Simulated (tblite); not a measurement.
# GFN1-xTB run of GaNH5Cl (SMILES [NH3+][GaH2-][Cl])

Aim: the vertical singlet–triplet gap of GaNH5Cl at GFN1-xTB, from 2 runs. 

Program for the calculation: tblite 0.8.0.

### Step 1. Starting point

GaNH5Cl has 8 atoms, charge 0, and is taken as a singlet. SMILES: `[NH3+][GaH2-][Cl]`. Geometry: a GFN2-xTB relaxation, a rough one for these elements and not checked as a minimum.

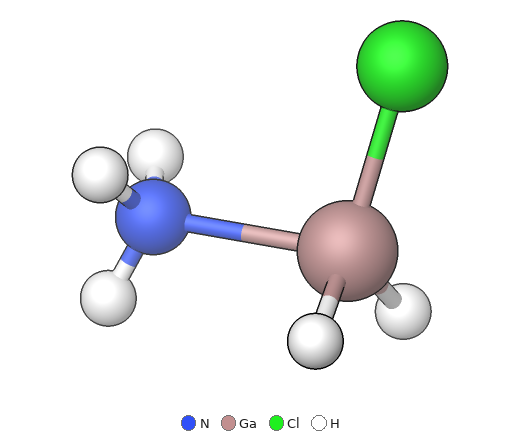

Viewed from a chosen angle; nitrogen blue, gallium pink, chlorine green, hydrogen white.

### Step 2. Energy and forces at GFN1-xTB

The input, script.py:

```python
import json
import numpy as np
from ase import Atoms
from tblite.ase import TBLite
from ase.units import Debye

atoms = Atoms(
    symbols=["N", "Ga", "Cl", "H", "H", "H", "H", "H"],
    positions=[
        [-0.742650, 0.702950, -0.310670],
        [0.693760, -0.846270, 0.301920],
        [2.315930, 0.340840, 0.834660],
        [-0.923310, 1.339700, 0.465250],
        [-1.633080, 0.315970, -0.618140],
        [-0.352710, 1.251610, -1.077040],
        [0.778080, -1.617670, -1.041550],
        [-0.136030, -1.487120, 1.445580],
    ],
)
start = atoms.get_positions()

atoms.calc = TBLite(method="GFN1-xTB", accuracy=0.1, spin_polarization=1.0, verbosity=0)
print(f"Energy: {atoms.get_potential_energy():.6f} eV")
print(f"Dipole: {np.linalg.norm(atoms.get_dipole_moment()) / Debye:.4f} D")
for a, q in zip(atoms, atoms.get_charges()):
    print(f"{a.symbol}{a.index + 1} {q:+.4f}")
print("Forces (eV/angstrom):")
for a, F in zip(atoms, atoms.get_forces()):
    print(f"{a.symbol:<2} {F[0]:11.6f} {F[1]:11.6f} {F[2]:11.6f}")
json.dump(dict(energy=atoms.get_potential_energy(), forces=atoms.get_forces().tolist(), dipole=atoms.get_dipole_moment().tolist(), charges=atoms.get_charges().tolist(),
               symbols=atoms.get_chemical_symbols(), start=start.tolist(), final=atoms.positions.tolist()), open("results.json", "w"))
```

The run is started by

```
$ python script.py
```

The program printed:

```text
Energy: -315.027585 eV
Dipole: 6.4359 D
N1 -0.4337
Ga2 +0.2963
Cl3 -0.2419
H4 +0.2190
H5 +0.2175
H6 +0.2190
H7 -0.1382
H8 -0.1380
Forces (eV/angstrom):
N    -0.085706    0.298850   -0.053673
Ga   -1.384601   -1.190857   -0.445712
Cl    1.170967    0.896760    0.383465
H     0.012031   -0.251011   -0.416947
H     0.368307    0.244504    0.122859
H    -0.274063   -0.207782    0.350967
H     0.088954    0.104348    0.049963
H     0.104110    0.105189    0.009079
```

Wall time 0.33 s (1 thread of Intel Xeon at 2.50GHz (Skylake/Cascade Lake), shared host).

### Step 3. The triplet, same level

The input, calc.py:

```python
import json
import numpy as np
from tblite.interface import Calculator

symbols = ["N", "Ga", "Cl", "H", "H", "H", "H", "H"]
numbers = np.array([7, 31, 17, 1, 1, 1, 1, 1])
positions = np.array([  # bohr
    [-1.403405, 1.328383, -0.587081],
    [1.311016, -1.599219, 0.570546],
    [4.376473, 0.644094, 1.577279],
    [-1.744803, 2.531666, 0.879195],
    [-3.086074, 0.597097, -1.168115],
    [-0.666525, 2.365200, -2.035311],
    [1.470358, -3.056953, -1.968244],
    [-0.257059, -2.810250, 2.731750],
])

xtb = Calculator("GFN1-xTB", numbers, positions, charge=0, uhf=2)
xtb.set("verbosity", 0)
xtb.set("accuracy", 0.1)
xtb.add("spin-polarization", 1.0)
wfn = xtb.singlepoint()

print(f"total energy: {wfn.get('energy') * 627.5095:.8f} kcal/mol")
eps = np.atleast_2d(wfn.get("orbital-energies")) * 27.211386
occ = np.atleast_2d(wfn.get("orbital-occupations"))
filled = occ.sum(axis=0) if eps.shape[0] == 1 else occ[0]
homo = np.nonzero(filled > 0.5)[0].max()
print("  MO   occupation   energy/eV")
for i in range(max(0, homo - 4), min(eps.shape[1], homo + 5)):
    print(f"{i + 1:4d} {filled[i]:10.4f} {eps[0, i]:12.4f}")
mu = wfn.get("dipole") * 2.541746
print(f"dipole: {np.linalg.norm(mu):.4f} D, components " + " ".join(f"{c:.4f}" for c in mu))
q = wfn.get("charges")
g = wfn.get("gradient")
print("atom     charge      dE/dx        dE/dy        dE/dz   (Eh/bohr)")
for i, s in enumerate(symbols):
    print(f"{s:<2}{i + 1:<3} {q[i]:9.4f} {g[i, 0]:12.7f} {g[i, 1]:12.7f} {g[i, 2]:12.7f}")
print(f"gradient norm {np.linalg.norm(g):.6f} Eh/bohr")
out = {k: np.asarray(wfn.get(k)).tolist() for k in ("energy", "gradient", "charges", "dipole", "orbital-energies", "orbital-occupations")}
out.update(symbols=symbols, positions=(positions * 0.529177210903).tolist())
json.dump(out, open("results.json", "w"))
```

The run is started by

```
$ python calc.py
```

The program printed:

```text
total energy: -7091.90792562 kcal/mol
  MO   occupation   energy/eV
   7     1.0000     -12.9982
   8     1.0000     -12.9655
   9     1.0000     -12.5064
  10     1.0000     -12.0862
  11     1.0000      -4.0585
  12     0.0000      -3.5201
  13     0.0000      -3.2481
  14     0.0000      -2.8542
  15     0.0000      -2.7431
dipole: 3.1354 D, components -2.7157 -1.2484 -0.9473
atom     charge      dE/dx        dE/dy        dE/dz   (Eh/bohr)
N 1     -0.3890    0.0008785   -0.0040595    0.0008539
Ga2      0.2460    0.0184680   -0.0057805    0.0070009
Cl3     -0.1573   -0.0493202   -0.0352730   -0.0162286
H 4      0.1114    0.0005653    0.0050082    0.0140246
H 5      0.1015   -0.0055250   -0.0089206   -0.0015893
H 6      0.1123    0.0098403    0.0036103   -0.0108768
H 7     -0.0123   -0.0023936    0.0248270    0.0440321
H 8     -0.0126    0.0274867    0.0205880   -0.0372168
gradient norm 0.100348 Eh/bohr
```

Wall time 0.39 s (1 thread of Intel Xeon at 2.50GHz (Skylake/Cascade Lake), shared host).

### Step 4. Summary of results

Level: GFN1-xTB.

```
                                        quantity         value
                           singlet: total energy  -11.57705 Eh
                          singlet: dipole moment        6.44 D
               singlet: largest force on an atom    1.880 eV/Å
                           triplet: total energy  -11.30167 Eh
                          triplet: dipole moment        3.14 D
                   triplet: HOMO energy (α spin)      -4.06 eV
                   triplet: LUMO energy (α spin)      -3.52 eV
               triplet: largest force on an atom    3.228 eV/Å
vertical energy of the triplet above the singlet      7.493 eV
```

**Reading.** At this shape the triplet lies 7.49 eV (723 kJ/mol) above the singlet. The largest force (singlet) is 1.88 eV/Å: the shape isn't a stationary point for this species at this level. Mulliken charges (singlet) run from -0.43 on N1 to +0.30 on Ga2.
